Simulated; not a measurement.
```xyz
6
charge 0, multiplicity 2
Al    1.1547   -1.0488    1.3402
Al   -0.3261    1.0312    1.3251
S    -0.3067    0.7673   -1.2799
H    -1.0780   -0.2973   -1.5567
H    -1.2676    1.6275   -1.6740
H     1.9499   -2.1788    2.1807
```

Describe the molecule in this file.

The molecule is Al₂H₃S. The point group is C1. It is an open-shell species. Coordination: 2 Al bent; 1 S trigonal pyramidal.

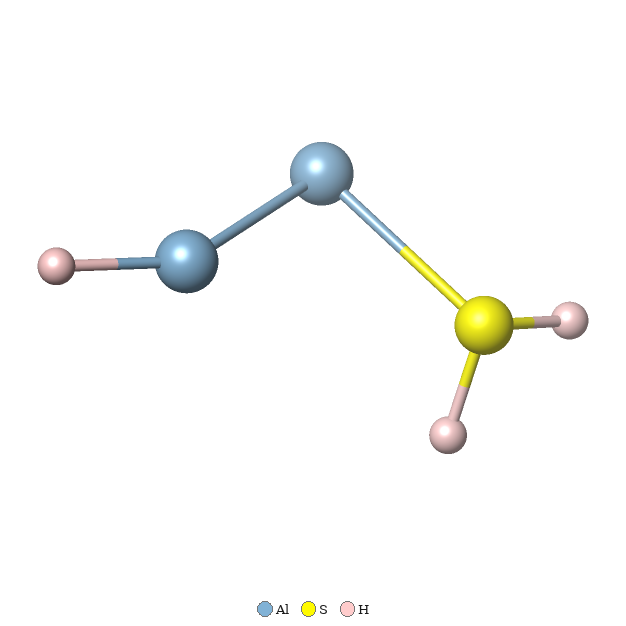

Figure made from data computed with an electronic-structure code.

Cost: the B3LYP-D4/def2-TZVPP run behind this (6 atoms in its input) needed 7.5 s on 2 threads of Arm Neoverse V2. The host was shared, so the time is rough. The program was a development build.
